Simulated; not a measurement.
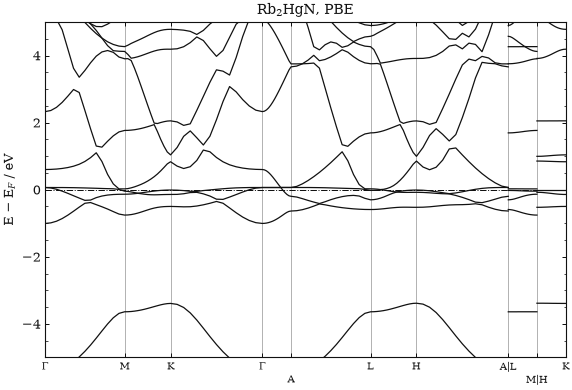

Band structure. Energies are counted from the Fermi level.

### What lattice type does the k path imply?

A hexagonal (primitive) lattice: the path Γ–M–K–Γ–A–L–H–A|L–M|H–K runs through the special points of its Brillouin zone.

System: Rb₂HgN, space group P-6m2, 4 atoms in the cell.

```cif
data_structure
_symmetry_space_group_name_H-M 'P-6m2'
_symmetry_Int_Tables_number 187
_cell_length_a 4.1119
_cell_length_b 4.1119
_cell_length_c 9.8796
_cell_angle_alpha 90.000
_cell_angle_beta 90.000
_cell_angle_gamma 120.000
_cell_volume 144.66
loop_
_atom_site_label
_atom_site_type_symbol
_atom_site_symmetry_multiplicity
_atom_site_Wyckoff_symbol
_atom_site_fract_x
_atom_site_fract_y
_atom_site_fract_z
_atom_site_occupancy
Rb1 Rb 2 i 0.66667 0.33333 0.82931 1
Hg1 Hg 1 b 0.00000 0.00000 0.50000 1
N1 N 1 c 0.33333 0.66667 0.00000 1
```

DFT PBE, scalar-relativistic, plane waves, PAW, no spin polarisation, 12×12×6 k mesh.

### Does this material conduct, going by its bands?

A metal: bands cross the Fermi level along this path.

The structure is an invented one, so it need not be a known or stable phase. The electron count is odd and the run has no spin polarisation, so a magnetic state may lie lower. Spin-orbit coupling is left out, which matters for Hg.

The PBE single point behind this (4 atoms in its input) took 2.3 min on one thread of Arm Neoverse V1, with a peak memory of 0.67 GiB. The command was `dft run input.yaml --threads 1 --pin off --max-ram 2560MiB --backend cpu --events-out ev --progress --plain --runs-dir out`. The host was shared, and the program was a development build.
